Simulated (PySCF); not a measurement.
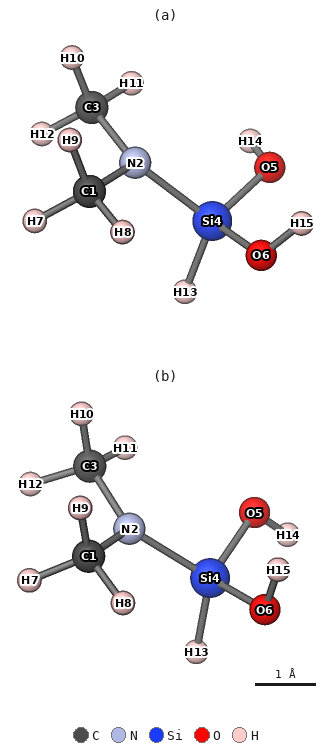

The structure of C$_{2}$H$_{9}$NO$_{2}$Si before (top) and after (bottom) a relaxation, at one scale.

Style: ball-and-stick. Shown from a free direction.

The start comes from GFN2-xTB. Its atoms were then displaced at random by about 0.01 Å.

These are results of PBE0-D3(BJ)/def2-SVP geometry optimisation, gas phase in PySCF, not measurements. 

> Describe what moved and what it gained.

After 17 geometry steps the energy has fallen by 34.8 kJ/mol. The atom that moves furthest after the best rigid fit is H14 (0.84 Å). By element the largest moves are H 0.84 Å, O 0.41 Å, N 0.15 Å, Si 0.10 Å, C 0.07 Å. Among the contacts that change: Si4–O5 1.595 → 1.663 Å, Si4–O6 1.615 → 1.661 Å, C1–H8 1.056 → 1.100 Å, N2–Si4 1.756 → 1.718 Å. Among the angles between lasting bonds that change: O5–Si4–O6 108.7° → 114.4°, Si4–O5–H14 120.3° → 115.1°, N2–Si4–O5 109.5° → 104.4°. Among other motions, groups turn about Si4–O5 by about 95°, Si4–O6 by about 30°. The run took 3.8 min on 1 thread of AMD EPYC, with other jobs on the host.
